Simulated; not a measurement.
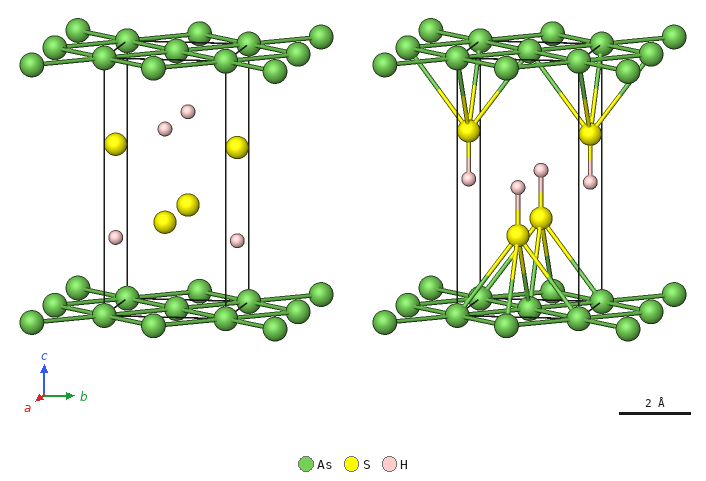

Two geometries of a crystal of AsHS (a generated structure, set up in P4/nmm), drawn at one scale. One is the start of a relaxation, the other its converged end. The picture is a ball-and-stick view of the cell of the calculation, seen slightly off an axis.

Computed with an electronic-structure code, DFT, PAW plane waves, r2SCAN. Set-up: plane-wave cutoff 500 eV; k-point mesh 9 × 9 × 4; occupations fermi dirac; smearing width 0.0558 eV; no spin polarisation; atoms relaxed in a fixed cell; at most 40 steps.

Which one is relaxed?

Answer. The right one is the relaxed one. The start is a swapped structure. The largest moves, 1.67 Å, are those of H atoms. By element the largest moves are H 1.67 Å, S 0.38 Å. As stays in place. The cell stays as it was. Some distances before and after: H–S 2.660 → 1.372 Å, As–S 3.223 → 2.910 Å. New near contacts form: H–S (2.66 → 1.37 Å). The space group stays P4/nmm (No. 129). Over 12 accepted moves (13 points after the start) the energy falls by 800 meV per atom. Largest force component: 0.44 eV/Å at the start, 0.00071 eV/Å at the end. 1 step only repeated the SCF at the same geometry.

The run behind this (6 atoms in its input) needed 2.7 min on 2 threads of Intel Xeon Platinum 8259CL (Skylake/Cascade Lake), with a peak memory of 0.73 GiB. Command: `dft run input.yaml --threads 2 --pin off --max-ram 2560MiB --backend cpu --events-out ev --progress --plain --runs-dir out`. The host was shared with other jobs. The program was a development build.
